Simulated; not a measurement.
**One crystal, many levels of theory: Al5InSb5As (zincblende [001] superlattice)**

What gap does each level of theory give for Al5InSb5As (zincblende [001] superlattice), and in what time?

Method: density functionals, hybrids and G0W0, plane waves, PAW.

## Step 1: Set-up

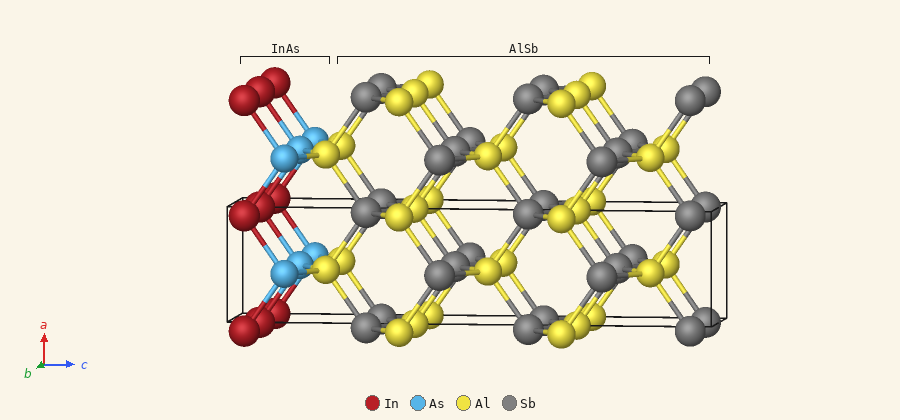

The cell as given, from the side, with the c axis across the page (indium red, arsenic blue, aluminium yellow, antimony grey). 2×2×1 cells are drawn. Some periodic images of atoms are drawn too.

The cell holds 12 atoms: 1 In, 1 As, 5 Al and 5 Sb. Its edges and angles: a = 4.352 Å, b = 4.340 Å, c = 18.379 Å, α = 90.0°, β = 90.0°, γ = 90.0°. It derives from InAs. Regions: InAs, 2 atoms (1 In and 1 As); AlSb, 10 atoms (5 Al and 5 Sb). The structure's axis is c.

As a file:

```cif
data_structure
_symmetry_space_group_name_H-M 'P 1'
_symmetry_Int_Tables_number 1
_cell_length_a 4.3521
_cell_length_b 4.3397
_cell_length_c 18.3785
_cell_angle_alpha 90.000
_cell_angle_beta 90.000
_cell_angle_gamma 90.000
_cell_volume 347.11
loop_
_atom_site_label
_atom_site_type_symbol
_atom_site_fract_x
_atom_site_fract_y
_atom_site_fract_z
_atom_site_occupancy
In1 In 0.00000 0.00000 0.05031 1
As2 As 0.50000 0.00000 0.13309 1
Al3 Al 0.50000 0.50000 0.20303 1
Sb4 Sb 0.00000 0.50000 0.28617 1
Al5 Al 0.00000 0.00000 0.36999 1
Sb6 Sb 0.50000 0.00000 0.45367 1
Al7 Al 0.50000 0.50000 0.53763 1
Sb8 Sb 0.00000 0.50000 0.62125 1
Al9 Al 0.00000 0.00000 0.70527 1
Sb10 Sb 0.50000 0.00000 0.78892 1
Al11 Al 0.50000 0.50000 0.87306 1
Sb12 Sb 0.00000 0.50000 0.95563 1
```

The structure was relaxed with PBEsol. The runs that relaxed it are not among those shown. Spin-orbit coupling is left out unless a step names it.

The logs state that the PAW files were generated under PBE.

## Step 2: PBEsol on the 6×6×2 mesh

Levels along a band path and on the mesh show where this functional puts the band edges.

This step: DFT, PBEsol, plane waves, PAW; PAW set soft_1.

File input.yaml:

```yaml
crystal:
  lattice:
    - [4.352056183, 0.0, 0.0]
    - [0.0, 4.3397031187, 0.0]
    - [0.0, 0.0, 18.3785229519]
  atoms:
    - { symbol: In, position: [0.0, 0.0, 0.0503056873] }
    - { symbol: As, position: [0.5, 0.0, 0.1330910919] }
    - { symbol: Al, position: [0.5, 0.5, 0.203029881] }
    - { symbol: Sb, position: [0.0, 0.5, 0.2861740372] }
    - { symbol: Al, position: [0.0, 0.0, 0.369987771] }
    - { symbol: Sb, position: [0.5, 0.0, 0.4536652092] }
    - { symbol: Al, position: [0.5, 0.5, 0.5376318396] }
    - { symbol: Sb, position: [0.0, 0.5, 0.6212520614] }
    - { symbol: Al, position: [0.0, 0.0, 0.7052710812] }
    - { symbol: Sb, position: [0.5, 0.0, 0.7889160598] }
    - { symbol: Al, position: [0.5, 0.5, 0.8730585887] }
    - { symbol: Sb, position: [0.0, 0.5, 0.9556344932] }
kpoints:
  mp_grid: { grid: [6, 6, 2] }
  band_path:
    path:
      - [[0.0, 0.0, 0.0], [0.5, 0.0, 0.0], [0.5, 0.5, 0.0], [0.0, 0.5, 0.0], [0.0, 0.0, 0.0], [0.0, 0.0, 0.5], [0.5, 0.0, 0.5], [0.5, 0.5, 0.5], [0.0, 0.5, 0.5], [0.0, 0.0, 0.5]]
      - [[0.5, 0.0, 0.0], [0.5, 0.0, 0.5]]
      - [[0.0, 0.5, 0.0], [0.0, 0.5, 0.5]]
      - [[0.5, 0.5, 0.0], [0.5, 0.5, 0.5]]
    npoints: 10
hamiltonian:
  xc: pbesol
  pseudopotentials: { kind: paw, paw: { folder: soft_1 }, xc_functional: pbe }
scf:
  occupations: { method: fermi_dirac, width: 0.02 }
  n_extra_bands: 8
output:
  eigenvalues: true
  write_density: true
  write_potential: true
  elf: true
  volumetric_format: npy
```

Launch:

```bash
$ dft run input.yaml --threads 3 --pin off --max-ram 92160MiB --backend cuda --events-out ev --progress --plain --runs-dir out --devices 1 --max-vram 13GiB
```

Numbers of over 12 decimals in the logs are rounded to 6 here.

Log:

```text
scf.n_extra_bands = 8 over 59 filled bands (N_el = 118.0): the run solves 67 bands
GPUs: using 1 of 1 available (devices: 1).
Engine: dft, x86_64-unknown-linux-gnu
Pseudopotentials: kind: paw
Pseudopotential: In, paw, valence charge 13, recommended cutoff 420 eV (normal), soft_1/In.paw
Pseudopotential: As, paw, valence charge 15, recommended cutoff 420 eV (normal), soft_1/As.paw
Pseudopotential: Al, paw, valence charge 3, recommended cutoff 420 eV (normal), soft_1/Al.paw
Pseudopotential: Sb, paw, valence charge 15, recommended cutoff 420 eV (normal), soft_1/Sb.paw
Functional definition: PBEsol
  exchange = pbesol_x
  correlation = pbesol_c
device memory: the entry about to start is reckoned to put 6.2 GiB on a device that reports 51.8 GiB free (of which the cap on the GPU budget leaves the run 13.0 GiB)
GPU FFT provider: cuFFT
GPU libraries: cuBLAS 13.8.2, cuFFT 12.4.0, cuSOLVER 12.3.4
Crystal: 12 atoms, lattice volume = 347.108 Å³
Basis set: ecut = 420 eV, 6789 PW (Γ)
Bands: 67, of which v1, the nominal top of the filled ones, is band 59 counted from 1 (58 counted from 0)
Symmetry: 4 space group operations
Space group: Pmm2 (ITA 25), of the structure as read, at distance tolerance 7.0e-5 Å
k-points: 32 of 72
Non-local potential: In, projectors of the file, l = 0: 2, l = 1: 2, l = 2: 2, l = 3: 1
Non-local potential: As, projectors of the file, l = 0: 2, l = 1: 2, l = 2: 3, l = 3: 1
Non-local potential: Al, projectors of the file, l = 0: 2, l = 1: 2, l = 2: 1
Non-local potential: Sb, projectors of the file, l = 0: 2, l = 1: 2, l = 2: 2, l = 3: 1
PAW form: soft (Blöchl's): semilocal exchange-correlation on the pseudo side does not see the compensation charge
PAW frozen core: In, regenerated for the run's functional, and the local potential with it (the file was generated under x = pbe(κ = 0.804, μ = 0.219515), c = pbe(β = 0.066725))
PAW frozen core: As, regenerated for the run's functional, and the local potential with it (the file was generated under x = pbe(κ = 0.804, μ = 0.219515), c = pbe(β = 0.066725))
PAW frozen core: Al, regenerated for the run's functional, and the local potential with it (the file was generated under x = pbe(κ = 0.804, μ = 0.219515), c = pbe(β = 0.066725))
PAW frozen core: Sb, regenerated for the run's functional, and the local potential with it (the file was generated under x = pbe(κ = 0.804, μ = 0.219515), c = pbe(β = 0.066725))
PAW one-centre angular grid: In, 590 points (default); XC on 64 Gauss nodes
PAW one-centre angular grid: As, 590 points (default); XC on 64 Gauss nodes
PAW one-centre angular grid: Al, 110 points (default); XC on 64 Gauss nodes
PAW one-centre angular grid: Sb, 590 points (default); XC on 64 Gauss nodes
Initial density: superposition of atomic densities (chi_scale 0.1, normalization cell, long waves kept (reshape's long-wave potential 0.26 eV rms))
Initial wavefunctions: pseudopotential atomic-orbital guess
GPU buffer pool allocated for 112500 grid points (all kernels)
GPU transforms: local potential and band sums: pruned to the plane-wave sphere, on 30×30×125
Functional: x = pbesol(κ = 0.804, μ = 0.123457), c = pbesol(β = 0.046)
SCF iter   1: F=—  HF=-45004.303871 eV  |F-HF|=—  |Δ(HF+E_count)|=         —  Δρ=2.78e-2  dr2=3.32e0  ethr=3.10e-3  ⟨swp⟩=7.8  Hψ=8992  notcnv=0
preconditioner: auto → Resta (q_TF=auto, 2.279 Å⁻¹)  ε∞=4.1  [insulator: Δε(μ)=1.037 eV  Ē_g=8.637 eV  σ=0.020 eV  W_gap=1.00  n_scr=76 (ndim 8)  ℏωp=15.2 eV  f_vac=0.000  D(μ)=0.00/eV (n_scr^D=0)  ε∞_Penn≈4.1]
SCF iter   2: F=—  HF=-45003.876670 eV  |F-HF|=—  |Δ(HF+E_count)|=   4.27e-1  Δρ=1.66e-2  dr2=9.86e-1  ethr=2.81e-3  ⟨swp⟩=2.5  Hψ=2707  notcnv=0  defer=65
SCF iter   3: F=—  HF=-45003.712059 eV  |F-HF|=—  |Δ(HF+E_count)|=   1.65e-1  Δρ=4.08e-3  dr2=4.64e-1  ethr=8.35e-4  ⟨swp⟩=3.0  Hψ=2927  notcnv=0  defer=82
SCF iter   4: F=—  HF=-45003.663666 eV  |F-HF|=—  |Δ(HF+E_count)|=   4.84e-2  Δρ=1.15e-3  dr2=7.99e-3  ethr=3.93e-4  ⟨swp⟩=3.0  Hψ=2891  notcnv=0  defer=83
SCF iter   5: F=—  HF=-45003.668575 eV  |F-HF|=—  |Δ(HF+E_count)|=   4.91e-3  Δρ=4.03e-4  dr2=9.30e-4  ethr=6.77e-6  ⟨swp⟩=2.1  Hψ=4227  notcnv=0  defer=83
SCF iter   6: F=—  HF=-45003.669354 eV  |F-HF|=—  |Δ(HF+E_count)|=   7.79e-4  Δρ=1.17e-4  dr2=1.38e-4  ethr=7.88e-7  ⟨swp⟩=2.1  Hψ=3972  notcnv=0  defer=81
SCF iter   7: F=—  HF=-45003.669090 eV  |F-HF|=—  |Δ(HF+E_count)|=   2.64e-4  Δρ=5.02e-5  dr2=1.04e-5  ethr=1.17e-7  ⟨swp⟩=2.0  Hψ=3951  notcnv=0  defer=81
SCF iter   8: F=—  HF=-45003.669589 eV  |F-HF|=—  |Δ(HF+E_count)|=   4.98e-4  Δρ=1.35e-5  dr2=1.47e-6  ethr=8.79e-9  ⟨swp⟩=2.0  Hψ=3993  notcnv=0  defer=81
SCF iter   9: F=—  HF=-45003.669589 eV  |F-HF|=—  |Δ(HF+E_count)|=   6.30e-7  Δρ=4.16e-6  dr2=3.87e-7  ethr=1.25e-9  ⟨swp⟩=2.0  Hψ=2664  notcnv=0  defer=81
SCF iter  10: F=-45003.669589 eV  HF=-45003.669589 eV  |F-HF|=2.78e-9  |Δ(HF+E_count)|=   1.98e-8  Δρ=1.73e-6  dr2=3.97e-8  ethr=8.47e-11  ⟨swp⟩=10.2  Hψ=7007  notcnv=0
SCF 1 converged in 10 iterations: F = -45003.669589 eV  dr2 = 3.97e-8
[...]
device memory: the entry about to start is reckoned to put 5.2 GiB on a device that reports 56.0 GiB free (of which the cap on the GPU budget leaves the run 13.0 GiB)
NSCF: frozen V_eff on 124 k-points
SCF converged after 10 iterations
Free energy (F): -45003.669589 eV
Harris-Foulkes:  -45003.669589 eV  (|F-HF|=2.78e-9)
Internal energy: -45003.669589 eV  (E = F + TS)
E sigma→0 (E₀):  -45003.669589 eV
Fermi energy:    6.854308 eV
--- Per-component energies (eV) ---
  E_band       = -1362.529052
  E_kinetic    = 1247.101757
  E_local      = -14324.810794  (includes V_loc(G=0)·N_el)
  E_nonlocal   = 1953.956341
  E_hartree    = 6370.325016
  E_xc         = -881.988009
  E_vxc        = -754.974205  (∫ρ·V_xc dr)
  E_paw        = -30748.695290  (= ΣΔE_a)
  E_vpaw       = -2224.457328  (= ΣTr[D̂ρ^β])
  E_aug_tail   = 0.000773  (compensation charges beyond the density's cutoff)
  E_ewald      = -8622.516690
  E_core_change = 2.957304  (= ΣΔE_core)
  E_smearing   = -0.000000  (= −TS)
  E_closure    = 0.000000  (closes the sum)
  Σ components = -45003.669589   (vs F -45003.669589, Δ=0.00e0)
--- Band table (eV; the first three rows and the last of 32) ---
  k-point 0: bands = [... 55 lower, 5.7495, 6.2845, 6.3492, 6.4488, 7.2687, 7.5744, 7.6603, 7.7761, ... 4 higher]
  k-point 1: bands = [... 55 lower, 6.0262, 6.0425, 6.1088, 6.2987, 7.4118, 7.5364, 7.8667, 7.9724, ... 4 higher]
  k-point 2: bands = [... 55 lower, 5.6201, 5.7194, 5.8184, 6.2644, 7.7507, 8.0605, 8.1895, 8.3857, ... 4 higher]
  k-point 31: bands = [... 55 lower, 3.9773, 3.9858, 4.0172, 4.0790, 7.9453, 7.9590, 7.9645, 8.0550, ... 4 higher]
```

Run time: 15 s. Hardware: 1 × NVIDIA H100 80GB HBM3 (shared by 6 runs) with 3 threads of AMD EPYC 7R13 (Zen 3), shared host; peak memory 1.3 GiB.

Numbers from this step:

```yaml
filled_bands: 59
gap: 0.8199 eV
valence_top_at: Γ
conduction_bottom_at: Γ
least_direct_gap: 0.8199 eV
```

Over mesh and path the gap is 0.820 eV, direct, at k = Γ.

## Step 3: PBEsol+SOC on the 6×6×2 mesh

This run has two-component orbitals with spin-orbit coupling.

This step: DFT, PBEsol with spin-orbit coupling, plane waves, PAW; PAW set soft_1.

input.yaml, as its differences from that of step 2:

```diff
@@ -22,18 +22,21 @@
     path:
-      - [[0.0, 0.0, 0.0], [0.5, 0.0, 0.0], [0.5, 0.5, 0.0], [0.0, 0.5, 0.0], [0.0, 0.0, 0.0], [0.0, 0.0, 0.5], [0.5, 0.0, 0.5], [0.5, 0.5, 0.5], [0.0, 0.5, 0.5], [0.0, 0.0, 0.5]]
-      - [[0.5, 0.0, 0.0], [0.5, 0.0, 0.5]]
-      - [[0.0, 0.5, 0.0], [0.0, 0.5, 0.5]]
-      - [[0.5, 0.5, 0.0], [0.5, 0.5, 0.5]]
-    npoints: 10
+      - [0.0, 0.0, 0.0]
+      - [0.5, 0.0, 0.0]
+      - [0.5, 0.5, 0.0]
+      - [0.0, 0.5, 0.0]
+      - [0.0, 0.0, 0.5]
+      - [0.5, 0.0, 0.5]
+      - [0.5, 0.5, 0.5]
+      - [0.0, 0.5, 0.5]
+    npoints: 1
 hamiltonian:
   xc: pbesol
-  pseudopotentials: { kind: paw, paw: { folder: soft_1 }, xc_functional: pbe }
+  pseudopotentials: { kind: paw_fr, paw: { folder: soft_1 }, xc_functional: pbe }
 scf:
   occupations: { method: fermi_dirac, width: 0.02 }
-  n_extra_bands: 8
+  n_extra_bands: 16
+magnetization:
+  noncollinear: true
+  spin_orbit: true
 output:
   eigenvalues: true
-  write_density: true
-  write_potential: true
-  elf: true
-  volumetric_format: npy
```

Log:

```text
[...]
GPUs: using 1 of 1 available (devices: 1).
[...]
non-collinear run that drives no moment, with spin-orbit: no starting moment large enough to seed its density (crystal.atoms[].spin), no starting occupations that ask for one, no magnetisation constraint and no magnetic field, so the semilocal B_xc is pinned to zero
[...]
GPU FFT provider: cuFFT
GPU libraries: cuBLAS 13.8.2, cuFFT 12.4.0, cuSOLVER 12.3.4
Crystal: 12 atoms, lattice volume = 347.108 Å³
Basis set: ecut = 420 eV, 6789 PW (Γ)
Bands: 134, of which v1, the nominal top of the filled ones, is band 118 counted from 1 (117 counted from 0)
Symmetry: 4 space group operations + 4 with time reversal
[...]
k-points: 32 of 72
Projection manifold: j_resolved (fully-relativistic pseudo-atomic orbitals)
[...]
GPU buffer pool allocated for 112500 grid points (all kernels)
[...]
site 7: m = (+0.0000, +0.0000, +0.0000) μB, |m| = 0.0000 μB  (R = 1.10 Å)
  site 8: m = (+0.0000, +0.0000, +0.0000) μB, |m| = 0.0000 μB  (R = 1.10 Å)
  site 9: m = (+0.0000, +0.0000, +0.0000) μB, |m| = 0.0000 μB  (R = 1.10 Å)
  site 10: m = (+0.0000, +0.0000, +0.0000) μB, |m| = 0.0000 μB  (R = 1.09 Å)
  site 11: m = (+0.0000, +0.0000, +0.0000) μB, |m| = 0.0000 μB  (R = 1.09 Å)
Free energy (F): -45017.450977 eV
[...]
Internal energy: -45017.450977 eV  (E = F + TS)
E sigma→0 (E₀):  -45017.450977 eV
Fermi energy:    6.939181 eV
[...]
--- Band table (eV; the first three rows and the last of 32) ---
  k-point 0: bands = [... 114 lower, 6.5072, 6.5072, 6.6162, 6.6162, 7.2734, 7.2734, 7.5756, 7.5756, ... 12 higher]
  k-point 1: bands = [... 114 lower, 6.2383, 6.2383, 6.4025, 6.4025, 7.4142, 7.4142, 7.5376, 7.5376, ... 12 higher]
  k-point 2: bands = [... 114 lower, 5.8530, 5.8610, 6.3095, 6.3335, 7.7434, 7.7567, 8.0557, 8.0605, ... 12 higher]
  k-point 31: bands = [... 114 lower, 4.1123, 4.1123, 4.1358, 4.1358, 7.9398, 7.9398, 7.9518, 7.9518, ... 12 higher]
[key lines of the parts left out:]
SCF converged after 10 iterations
Magnetization: |M| = 0.0000 μB,  M = (+0.0000, +0.0000, +0.0000) μB
```

Elapsed: 19 s, on 1 × NVIDIA H100 80GB HBM3 (shared by 6 runs) with 3 threads; peak memory 1.3 GiB.

This step gave:

```yaml
gap: 0.6572 eV
valence_top_at: Γ
conduction_bottom_at: Γ
least_direct_gap: 0.6572 eV
```

Over mesh and listed points the gap is 0.657 eV, direct, at k = Γ. PBEsol+SOC against PBEsol: 0.657 − 0.820 = −0.163 eV, with the same mesh, set of files (read in its fully relativistic form for the spin-orbit run) and cutoff, and both edges at the same k points. The spin-orbit run sees mesh and listed points alone, so its gap is an upper bound: the coupling can move an edge off these points, the more so as this crystal has no centre of inversion, and the change over the zone, its sign included where it is small, is not known.

## Step 4: HSE06 on the 4×4×2 mesh

HSE06 mixes in a quarter of exact exchange at short range.

This step: DFT, HSE06, plane waves, PAW; PAW set soft_1.

input.yaml, as its differences from that of step 3:

```diff
@@ -19,3 +19,3 @@
 kpoints:
-  mp_grid: { grid: [6, 6, 2] }
+  mp_grid: { grid: [4, 4, 2] }
   band_path:
@@ -32,10 +32,7 @@
 hamiltonian:
-  xc: pbesol
-  pseudopotentials: { kind: paw_fr, paw: { folder: soft_1 }, xc_functional: pbe }
+  xc: hse06
+  pseudopotentials: { kind: paw, paw: { folder: soft_1 } }
 scf:
-  occupations: { method: fermi_dirac, width: 0.02 }
-  n_extra_bands: 16
-magnetization:
-  noncollinear: true
-  spin_orbit: true
+  occupations: { method: fixed }
+  n_extra_bands: 8
 output:
```

Log:

```text
[...]
GPUs: using 1 of 1 available (devices: 1).
[...]
davidson cushion auto → on  (no smearing: the cushion is to keep the highest requested band from converging to the state above it; pin scf.eigensolver.cushion to override)
[...]
GPU FFT provider: cuFFT
GPU libraries: cuBLAS 13.8.2, cuFFT 12.4.0, cuSOLVER 12.3.4
Crystal: 12 atoms, lattice volume = 347.108 Å³
Basis set: ecut = 420 eV, 6789 PW (Γ)
[...]
E sigma→0 (E₀):  -45595.737071 eV
Fermi energy:    6.206074 eV
[...]
--- Band table (eV; the first three rows and the last of 18) ---
  k-point 0: bands = [... 55 lower, 5.4636, 6.0589, 6.0922, 6.2061, 7.7097, 7.9983, 8.0642, 8.1597, ... 4 higher]
  k-point 1: bands = [... 55 lower, 5.7524, 5.7634, 5.8477, 6.0557, 7.7941, 7.9187, 8.2672, 8.3809, ... 4 higher]
  k-point 2: bands = [... 55 lower, 5.3382, 5.3769, 5.4856, 5.8596, 8.1790, 8.4548, 8.6818, 8.8184, ... 4 higher]
  k-point 17: bands = [... 55 lower, 3.5375, 3.5500, 3.5819, 3.6530, 8.3515, 8.3545, 8.3646, 8.4569, ... 4 higher]
[key lines of the parts left out:]
Free energy (F): -45595.737071 eV
```

Run time: 91 s. Hardware: 1 × NVIDIA H100 80GB HBM3 (shared by 6 runs) with 3 threads; peak memory 2.1 GiB.

This step gave:

```
gap                     : 1.504 eV
valence top at          : Γ
conduction bottom at    : Γ
least direct gap        : 1.504 eV
exact-exchange fraction : 0.25
```

Over mesh and listed points the gap is 1.504 eV, direct, at k = Γ. HSE06 against PBEsol: 1.504 − 0.820 = +0.684 eV. The runs also differ in mesh (6×6×2 and 4×4×2), so how much of this comes from the functional alone is not known. The program's warnings for this run: metallic iterate.

[end of part 1 of 2]

[Paths, hosts, dates, memory and timing lines, banners, echoed tables and standing remarks are left out of the program output.]

[Logs are printed without paths, hosts, clocks, repeated set-up lines and the standing remarks that a program may print on its own settings, such as how far it seeks lower states.]

[Runs of the session that timed out or met a known fault of the program may be left out.]

[Cells called generated may have been cut or substituted from an entry of the Crystallography Open Database or the Materials Project.]

[Hosts, paths, dates, database ids (printed as entryN), source tags and the programs' standing remarks are cut or masked in the printed files.]

[Where an RPA ε∞ is given, it is that of the G0W0 mesh and is not shown converged in it. Names of k-points follow the symmetry that the program found, which can be lower than the space group named. Band edges on a path are those of the sampled points; other points can move an edge, and change direct to indirect where valleys lie close.]

[Hybrid gaps are those of their k-mesh and are not shown converged in it.]
